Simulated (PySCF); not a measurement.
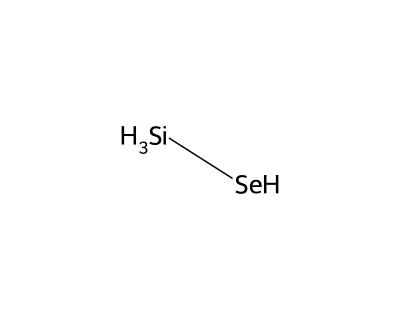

Figure made from data computed with PySCF.

A structural formula.

> Transcribe the drawing into SMILES.

[SiH3][SeH]

> What is the molecular formula?

H4SeSi.

Timing: the PBE0-D3(BJ)/def2-SVP geometry optimisation behind this (6 atoms in its input) took 8.8 s on one thread (processor not recorded).
